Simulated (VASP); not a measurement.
# Li(111): what the settings do to the work function, part 5 of 5

Wanted: the error that each setting leaves in the work function or ionisation potential of Li(111).

VASP 6.6.1, plane waves and PAW; the level of theory is named at each step.

So far, highest filled level below the vacuum (eV): step 2 (the base run, PBEsol) 2.78; step 12 (a lower cutoff, ENCUT 280, PBEsol) 2.78; step 13 (another smearing width, SIGMA 0.02, PBEsol) 2.75; step 14 (another smearing width, SIGMA 0.4, PBEsol) 2.89; step 16 (another level, functional LDA, disp none) 2.84.

### 17. Another level, functional PBE, disp none

This step: PBE; plane waves and PAW (Li) (VASP 6.6.1).

File INCAR:

```
SYSTEM = Li
PREC = Normal
ENCUT = 350
EDIFF = 1E-06
NELM = 120
ISMEAR = 1
SIGMA = 0.1
LREAL = .FALSE.
ALGO = Normal
GGA = PE
NBANDS = 16
LORBIT = 11
LWAVE = .FALSE.
LCHARG = .FALSE.
KPAR = 4
IDIPOL = 3
LDIPOL = .TRUE.
DIPOL = 0.5 0.5 0.5
LVHAR = .TRUE.
LVACPOTAV = .TRUE.
```

File POSCAR:

```
Li
1.0
    4.9356053327      0.0000000000      0.0000000000
    2.4678026663      4.2743596012      0.0000000000
    0.0000000000      0.0000000000     28.0747621974
Li
11
Direct
    0.6666666667      0.6666666667      0.3205726174
    0.0000000000      0.0000000000      0.3564580939
    0.3333333333      0.3333333333      0.3923435704
    0.6666666667      0.6666666667      0.4282290470
    0.0000000000      0.0000000000      0.4641145235
    0.3333333333      0.3333333333      0.5000000000
    0.6666666667      0.6666666667      0.5358854765
    0.0000000000      0.0000000000      0.5717709530
    0.3333333333      0.3333333333      0.6076564296
    0.6666666667      0.6666666667      0.6435419061
    0.0000000000      0.0000000000      0.6794273826
```

File KPOINTS:

```
Automatic mesh
0
Gamma
6 6 1
0 0 0
```

PAW data sets: Li (PBE family, release 64).

On the command line:

```sh
> mpirun -np 4 vasp_std
```

Log:

```text
[banner, memory and clock lines left out]
running    4 mpi-ranks, on    1 nodes
[...]
LDA part: xc-table for (Slater+PW92), standard interpolation
 POSCAR, INCAR and KPOINTS ok, starting setup
[...]
entering main loop
       N       E                     dE             d eps       ncg     rms          rms(c)
DAV:   1    -0.487443121843E+01   -0.48744E+01   -0.18526E+03   224   0.274E+02
DAV:   2    -0.206539594045E+02   -0.15780E+02   -0.14509E+02   336   0.441E+01
DAV:   3    -0.215896765946E+02   -0.93572E+00   -0.92497E+00   304   0.110E+01
DAV:   4    -0.216362201552E+02   -0.46544E-01   -0.46537E-01   368   0.277E+00
[...]
DAV:  20    -0.194195306857E+02   -0.54316E-05   -0.33149E-07   232   0.111E-03    0.207E-04
DAV:  21    -0.194195349101E+02   -0.42243E-05   -0.40818E-07   208   0.917E-04    0.388E-05
DAV:  22    -0.194195350783E+02   -0.16824E-06   -0.97296E-09   264   0.295E-04
 [... a notice as in an earlier step ...]

   1 F= -.19419535E+02 E0= -.19419423E+02  d E =-.336194E-03
```

Wall time 10 s (4 MPI ranks of Intel Xeon 6975P-C (Granite Rapids), shared host); peak memory 1 GiB.

From OUTCAR (step 17):

```text
  Total       -1.2958035     -1.2958035     -1.3341005      0.0000000      0.0000000      0.0000000
  in kB       -3.5052756     -3.5052756     -3.6088728      0.0000000      0.0000000      0.0000000
  external PRESSURE =      -3.5398080 kB  Pullay stress =       0.0000000 kB

 POSITION                                       TOTAL-FORCE (eV/Angst)
 -----------------------------------------------------------------------------------
      4.93561      2.84957      9.00000         0.000000     -0.000000      0.064545
      0.00000      0.00000     10.00748        -0.000000      0.000000      0.202199
      2.46780      1.42479     11.01495         0.000000      0.000000     -0.100136
      4.93561      2.84957     12.02243         0.000000      0.000000     -0.091792
      0.00000      0.00000     13.02990        -0.000000      0.000000      0.013197
      2.46780      1.42479     14.03738         0.000000      0.000000     -0.000000
      4.93561      2.84957     15.04486         0.000000      0.000000     -0.013197
      0.00000      0.00000     16.05233        -0.000000      0.000000      0.091792
      2.46780      1.42479     17.05981        -0.000000      0.000000      0.100136
      4.93561      2.84957     18.06729         0.000000     -0.000000     -0.202199
      0.00000      0.00000     19.07476        -0.000000      0.000000     -0.064545
 -----------------------------------------------------------------------------------
    total drift:                                0.000000      0.000000      0.000000

  FREE ENERGIE OF THE ION-ELECTRON SYSTEM (eV)
  ---------------------------------------------------
  free  energy   TOTEN  =       -19.4195350783 eV

  energy  without entropy=      -19.4191988843  energy(sigma->0) =      -19.41942301

[... 2 parts as in an earlier step ...]

[... 1 further part left out ...]
[key lines of the parts left out:]
E-fermi :  -1.4392
```

Against the base run its depth below the vacuum changes by -0.02 eV.

### 18. Another level, functional RPBE, disp none

This step: RPBE; plane waves and PAW (Li) (VASP 6.6.1).

Changes to INCAR since step 17:

```diff
@@ -9,3 +9,3 @@
 ALGO = Normal
-GGA = PE
+GGA = RP
 NBANDS = 16
```

POSCAR is that of step 17.

KPOINTS is that of step 17.

On the command line:

```sh
> mpirun -np 4 vasp_std
```

Log:

```text
[... set-up lines as in an earlier step ...]
 entering main loop
       N       E                     dE             d eps       ncg     rms          rms(c)
DAV:   1    -0.391072456410E+01   -0.39107E+01   -0.18488E+03   224   0.274E+02
DAV:   2    -0.196554338764E+02   -0.15745E+02   -0.14487E+02   336   0.440E+01
DAV:   3    -0.205776281845E+02   -0.92219E+00   -0.91172E+00   304   0.109E+01
DAV:   4    -0.206229202971E+02   -0.45292E-01   -0.45286E-01   368   0.275E+00
[...]
DAV:  20    -0.184385589743E+02   -0.72247E-05   -0.55525E-07   208   0.113E-03    0.919E-05
DAV:  21    -0.184385605565E+02   -0.15823E-05   -0.12417E-07   232   0.631E-04    0.281E-05
DAV:  22    -0.184385605916E+02   -0.35002E-07   -0.32219E-09   256   0.193E-04
 [... a notice as in an earlier step ...]

   1 F= -.18438561E+02 E0= -.18438453E+02  d E =-.323922E-03
```

Run time: 10 s. Hardware: 4 MPI ranks; peak memory 1 GiB.

OUTCAR, selected parts (step 18):

```text
  Total       -0.6047651     -0.6047651     -0.7718052      0.0000000     -0.0000000      0.0000000
  in kB       -1.6359489     -1.6359489     -2.0878089      0.0000000     -0.0000000      0.0000000
  external PRESSURE =      -1.7865689 kB  Pullay stress =       0.0000000 kB

 POSITION                                       TOTAL-FORCE (eV/Angst)
 -----------------------------------------------------------------------------------
      4.93561      2.84957      9.00000         0.000000      0.000000      0.035455
      0.00000      0.00000     10.00748         0.000000      0.000000      0.176895
      2.46780      1.42479     11.01495        -0.000000     -0.000000     -0.112756
      4.93561      2.84957     12.02243        -0.000000     -0.000000     -0.089699
      0.00000      0.00000     13.02990         0.000000      0.000000      0.013465
      2.46780      1.42479     14.03738        -0.000000      0.000000      0.000000
      4.93561      2.84957     15.04486        -0.000000     -0.000000     -0.013465
      0.00000      0.00000     16.05233        -0.000000      0.000000      0.089699
      2.46780      1.42479     17.05981         0.000000      0.000000      0.112756
      4.93561      2.84957     18.06729        -0.000000     -0.000000     -0.176895
      0.00000      0.00000     19.07476        -0.000000      0.000000     -0.035455
 -----------------------------------------------------------------------------------
    total drift:                                0.000000      0.000000      0.000000

  FREE ENERGIE OF THE ION-ELECTRON SYSTEM (eV)
  ---------------------------------------------------
  free  energy   TOTEN  =       -18.4385605916 eV

  energy  without entropy=      -18.4382366697  energy(sigma->0) =      -18.43845262

[... 2 parts as in an earlier step ...]

[... 1 further part left out ...]
[key lines of the parts left out:]
E-fermi :  -1.3897
```

Against the base run its depth below the vacuum changes by -0.07 eV.

### 19. Another level, functional optB88-vdW, disp nonlocal

This step: optB88-vdW; plane waves and PAW (Li) (VASP 6.6.1).

Changes to INCAR since step 18:

```diff
@@ -9,3 +9,8 @@
 ALGO = Normal
-GGA = RP
+GGA = BO
+AGGAC = 0
+LUSE_VDW = .TRUE.
+PARAM1 = 0.1833333333
+PARAM2 = 0.22
+LASPH = .TRUE.
 NBANDS = 16
```

POSCAR is that of step 18.

KPOINTS is that of step 18.

On the command line:

```sh
> mpirun -np 4 vasp_std
```

Log:

```text
[banner, memory and clock lines left out]
running    4 mpi-ranks, on    1 nodes
[...]
|                                                                             |
|               ----> ADVICE to this user running VASP <----                  |
|                                                                             |
|     You have switched on vdW-DFT.                                           |
|     This routine was written and supplied by Jiri Klimes. We recommend      |
|     that you carefully read and cite the following publications:            |
|       J. Klimes, D.R. Bowler, A. Michelides                                 |
|          J. Phys.: Cond Matt. 22 022201 (2010)                              |
|       J. Klimes, D.R. Bowler, A. Michelides                                 |
|          Phys. Rev. B. 83, 195131 (2011)                                    |
|     and references therein.                                                 |
|                                                                             |

 [... a notice as in an earlier step ...]

 LDA part: xc-table for (Slater+PW92), standard interpolation
 POSCAR, INCAR and KPOINTS ok, starting setup
[...]
entering main loop
       N       E                     dE             d eps       ncg     rms          rms(c)
DAV:   1    -0.499322115868E+00   -0.49932E+00   -0.18277E+03   224   0.274E+02
DAV:   2    -0.162394077641E+02   -0.15740E+02   -0.14525E+02   344   0.433E+01
DAV:   3    -0.171645875583E+02   -0.92518E+00   -0.91475E+00   304   0.107E+01
DAV:   4    -0.172085323724E+02   -0.43945E-01   -0.43938E-01   352   0.269E+00
[...]
DAV:  19    -0.150449167388E+02   -0.25640E-04   -0.16381E-05   232   0.972E-03    0.322E-04
DAV:  20    -0.150449269636E+02   -0.10225E-04   -0.43309E-06   240   0.461E-03    0.235E-04
DAV:  21    -0.150449273251E+02   -0.36151E-06   -0.34714E-06   224   0.373E-03
 [... a notice as in an earlier step ...]

   1 F= -.15044927E+02 E0= -.15044880E+02  d E =-.141039E-03
```

Run time: 2 min. Hardware: 4 MPI ranks; peak memory 2.5 GiB.

From OUTCAR (step 19):

```text
  Total       -1.3400862     -1.3400862     -1.3400196      0.0000000     -0.0000000      0.0000000
  in kB       -3.6250645     -3.6250645     -3.6248845      0.0000000     -0.0000000      0.0000000
  external PRESSURE =      -3.6250045 kB  Pullay stress =       0.0000000 kB

 POSITION                                       TOTAL-FORCE (eV/Angst)
 -----------------------------------------------------------------------------------
      4.93561      2.84957      9.00000         0.000000      0.000000      0.063061
      0.00000      0.00000     10.00748        -0.000000     -0.000000      0.201257
      2.46780      1.42479     11.01495        -0.000000     -0.000000     -0.096470
      4.93561      2.84957     12.02243         0.000000      0.000000     -0.094084
      0.00000      0.00000     13.02990        -0.000000     -0.000000      0.019073
      2.46780      1.42479     14.03738        -0.000000     -0.000000     -0.000000
      4.93561      2.84957     15.04486        -0.000000      0.000000     -0.019073
      0.00000      0.00000     16.05233        -0.000000     -0.000000      0.094084
      2.46780      1.42479     17.05981         0.000000     -0.000000      0.096470
      4.93561      2.84957     18.06729         0.000000      0.000000     -0.201257
      0.00000      0.00000     19.07476        -0.000000     -0.000000     -0.063061
 -----------------------------------------------------------------------------------
    total drift:                                0.000000      0.000000     -0.000000

  FREE ENERGIE OF THE ION-ELECTRON SYSTEM (eV)
  ---------------------------------------------------
  free  energy   TOTEN  =       -15.0449273251 eV

  energy  without entropy=      -15.0447862859  energy(sigma->0) =      -15.04488031

[... 2 parts as in an earlier step ...]

[... 1 further part left out ...]
[key lines of the parts left out:]
E-fermi :  -1.4920
```

Against the base run its depth below the vacuum changes by +0.08 eV.

### 20. Another level, functional r2SCAN, disp none

This step: r2SCAN; plane waves and PAW (Li) (VASP 6.6.1).

Changes to INCAR since step 19:

```diff
@@ -9,7 +9,3 @@
 ALGO = Normal
-GGA = BO
-AGGAC = 0
-LUSE_VDW = .TRUE.
-PARAM1 = 0.1833333333
-PARAM2 = 0.22
+METAGGA = R2SCAN
 LASPH = .TRUE.
```

POSCAR is that of step 19.

KPOINTS is that of step 19.

On the command line:

```sh
> mpirun -np 4 vasp_std
```

Log:

```text
[banner, memory and clock lines left out]
running    4 mpi-ranks, on    1 nodes
[...]
[... a notice as in an earlier step ...]

 LDA part: xc-table for (None), standard interpolation
 POSCAR, INCAR and KPOINTS ok, starting setup
[...]
entering main loop
       N       E                     dE             d eps       ncg     rms          rms(c)
DAV:   1    -0.980562913583E+01   -0.98056E+01   -0.18826E+03   224   0.279E+02
DAV:   2    -0.255502402829E+02   -0.15745E+02   -0.14486E+02   336   0.438E+01
DAV:   3    -0.264360206604E+02   -0.88578E+00   -0.87573E+00   304   0.108E+01
DAV:   4    -0.264754461533E+02   -0.39425E-01   -0.39422E-01   352   0.267E+00
[...]
DAV:  19    -0.242585230267E+02   -0.23698E-05   -0.24372E-06   304   0.816E-03    0.477E-04
DAV:  20    -0.242585484425E+02   -0.25416E-04   -0.50591E-06   240   0.906E-03    0.245E-04
DAV:  21    -0.242585490909E+02   -0.64840E-06   -0.15556E-07   280   0.249E-03
 [... a notice as in an earlier step ...]

   1 F= -.24258549E+02 E0= -.24258010E+02  d E =-.161715E-02
```

Wall time 27 s (4 MPI ranks); peak memory 1.1 GiB.

From OUTCAR (step 20):

```text
  Total       -0.6722583     -0.6722583     -0.7764350      0.0000000      0.0000000      0.0000000
  in kB       -1.8185246     -1.8185246     -2.1003328      0.0000000      0.0000000      0.0000000
  external PRESSURE =      -1.9124606 kB  Pullay stress =       0.0000000 kB

 POSITION                                       TOTAL-FORCE (eV/Angst)
 -----------------------------------------------------------------------------------
      4.93561      2.84957      9.00000        -0.000000      0.000000      0.010715
      0.00000      0.00000     10.00748         0.000000      0.000000      0.201237
      2.46780      1.42479     11.01495        -0.000000     -0.000000     -0.103291
      4.93561      2.84957     12.02243         0.000000      0.000000     -0.085604
      0.00000      0.00000     13.02990        -0.000000      0.000000      0.013132
      2.46780      1.42479     14.03738        -0.000000      0.000000      0.000000
      4.93561      2.84957     15.04486        -0.000000      0.000000     -0.013132
      0.00000      0.00000     16.05233        -0.000000     -0.000000      0.085604
      2.46780      1.42479     17.05981         0.000000      0.000000      0.103291
      4.93561      2.84957     18.06729         0.000000      0.000000     -0.201237
      0.00000      0.00000     19.07476        -0.000000      0.000000     -0.010715
 -----------------------------------------------------------------------------------
    total drift:                                0.000000      0.000000     -0.000000

  FREE ENERGIE OF THE ION-ELECTRON SYSTEM (eV)
  ---------------------------------------------------
  free  energy   TOTEN  =       -24.2585490909 eV

  energy  without entropy=      -24.2569319366  energy(sigma->0) =      -24.25801004

[... 2 parts as in an earlier step ...]

[... 1 further part left out ...]
[key lines of the parts left out:]
E-fermi :  -1.3879
```

Against the base run its depth below the vacuum changes by -0.06 eV.

### 21. Comparing the runs

Times are for 4 MPI ranks of Intel Xeon 6975P-C (Granite Rapids), shared host. Results by setting:

```csv
no.,functional,highest filled level below the vacuum (eV),time,memory (GiB)
1,LDA,2.842,8.2 s,0.84
2,PBE,2.755,10 s,1.0
3,RPBE,2.713,10 s,1.0
4,optB88-vdW,2.862,2 min,2.5
5,r2SCAN,2.719,27 s,1.1
```

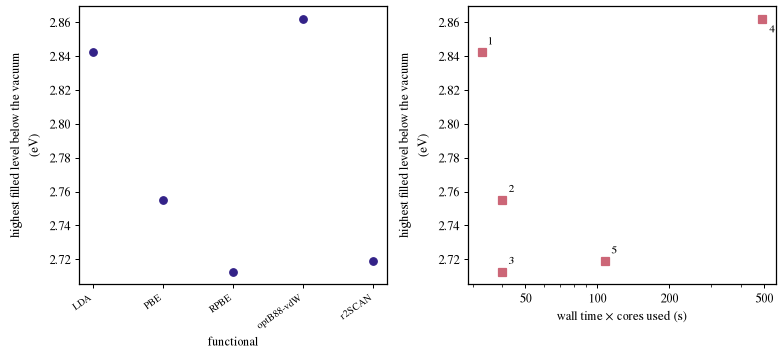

The series as plots; the last panel sets the first result against cost, with the runs numbered as in the table.

### 22. All runs together

This step: slab, study of settings, base PBEsol; plane waves and PAW (VASP 6.6.1).

This step runs nothing: it gathers the runs above.

This step gave:

| Property | Result |
| --- | --- |
| highest filled level below the vacuum | 2.778 eV |

Energies of other functionals are not comparable and are left out. All runs:

| change from the base run | level below the vacuum (eV) | shift (eV) | energy change (meV/atom) | core seconds |
| --- | --- | --- | --- | --- |
| base | 2.778 | 0 | 0 | 44.8 |
| mesh 3 x 3 | 2.986 | 0.208 | 2.6 | 19.2 |
| mesh 3 x 3 | 2.986 | 0.208 | 2.6 | 16.8 |
| mesh 9 x 9 | 2.861 | 0.084 | 0.1 | 49.6 |
| vacuum 5 A | - | - | -2.5 | 17.6 |
| vacuum 8 A | - | - | 0.5 | 21.6 |
| vacuum 24 A | 2.777 | 0 | 0 | 52.8 |
| cutoff 210 eV | 2.777 | -0.001 | 0.8 | 20 |
| cutoff 280 eV | 2.778 | 0 | 0 | 28 |
| smearing 0.02 eV | 2.749 | -0.029 | 0.2 | 42.4 |
| smearing 0.4 eV | 2.888 | 0.11 | 0 | 40.8 |
| LDA | 2.842 | 0.064 | - | 32.8 |
| PBE | 2.755 | -0.023 | - | 40 |
| RPBE | 2.713 | -0.065 | - | 40 |
| optB88-vdW | 2.862 | 0.084 | - | 492 |
| r2SCAN | 2.719 | -0.059 | - | 108 |

### 23. Results

- highest filled level below the vacuum: 2.78 eV

**Reading.** The base run puts the highest filled level 2.78 eV below the vacuum at the upper face. Among the meshes tried the largest shift is 0.21 eV (mesh 3 x 3, at 0.43 times the cost). The vacuum widths shift it by about 0.01 eV or less. The lower cutoffs shift it by about 0.01 eV or less. Among the smearing widths the largest shift is 0.11 eV (smearing 0.4 eV, at 0.91 times the cost). With vacuum 5 A and vacuum 8 A no flat vacuum forms, so no level is given there, and the line on vacuum widths holds for the others alone. The densest mesh still moves the level by 0.08 eV, so the base mesh is converged no better than that. The functionals span 0.15 eV, from RPBE to optB88-vdW. The program warns that it found no field-free region at its default tolerance, also in runs whose level could not be checked against a flat part of the potential; that adds doubt to those levels. The thickness of the slab was not varied, and the small cell can't reconstruct. Costs come from a shared host, and the base run also writes a finer density of states, so small ratios mean little. All runs hold the atoms as cut and share one family of PAW data sets, so relaxation and each functional's own lattice are left out. LASPH is on in the runs with optB88-vdW and r2SCAN and off in those with LDA, PBE, PBEsol and RPBE, so these rows differ in more than the functional.

[Lines on the potential files, build, host, timing and source positions are cut from VASP's logs without a mark.]

[Logs are printed without paths, hosts, clocks, repeated set-up lines and the standing remarks that a program may print on its own settings, such as how far it seeks lower states.]

[Hosts, paths, dates, database ids (printed as entryN), source tags and the programs' standing remarks are cut or masked in the printed files.]

[Runs that stopped without an error message from VASP are left out.]

[In band tables of VASP the shares of atoms and orbitals are scaled to a sum of 1 inside the atoms' spheres.]
